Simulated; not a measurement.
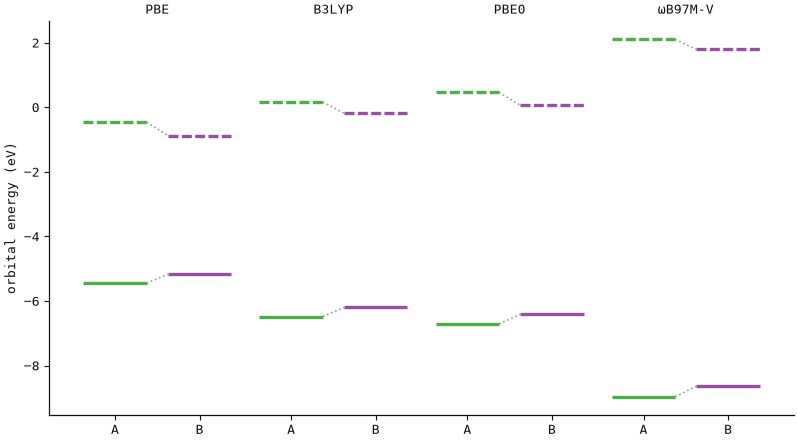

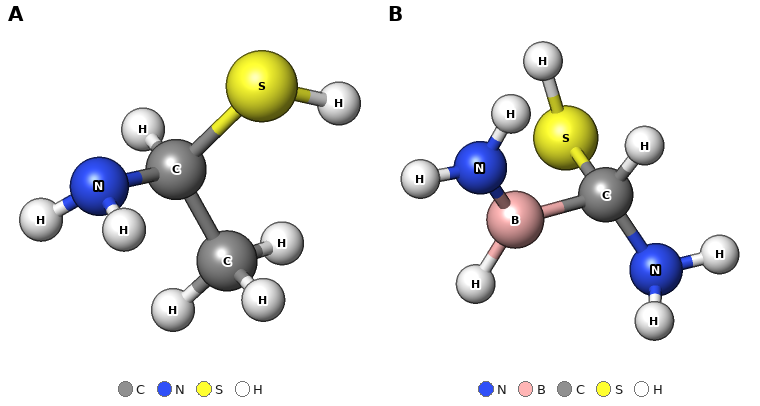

One change: A, C₂H₇NS (SMILES C[C@@H](N)S), becomes B, CH₇BN₂S (SMILES NB[C@@H](N)S). CH₃ on C is replaced by BNH₃ (bound through B). HOMO (solid) and LUMO (dashed) computed in def2-TZVPP at PBE0-D4/def2-TZVP geometries, both minima by their frequencies, gas phase. Empty levels above zero depend strongly on the basis.

### What does the change do to HOMO and LUMO?

PBE: the HOMO rises by 0.27 eV, the LUMO falls by 0.41 eV, and the separation goes from 4.98 to 4.30 eV. B3LYP: the HOMO rises by 0.28 eV, the LUMO falls by 0.35 eV, and the separation goes from 6.64 to 6.01 eV. PBE0: the HOMO rises by 0.29 eV, the LUMO falls by 0.40 eV, and the separation goes from 7.17 to 6.48 eV. ωB97M-V: the HOMO rises by 0.33 eV, the LUMO falls by 0.31 eV, and the separation goes from 11.07 to 10.43 eV.

### Do the functionals agree on the effect?

They agree on the direction for both levels; the HOMO shift lies between 0.27 and 0.33 eV and the LUMO shift between −0.41 and −0.31 eV, while the separations themselves differ by up to 6.1 eV between functionals.

Note: one conformer of each flexible molecule.
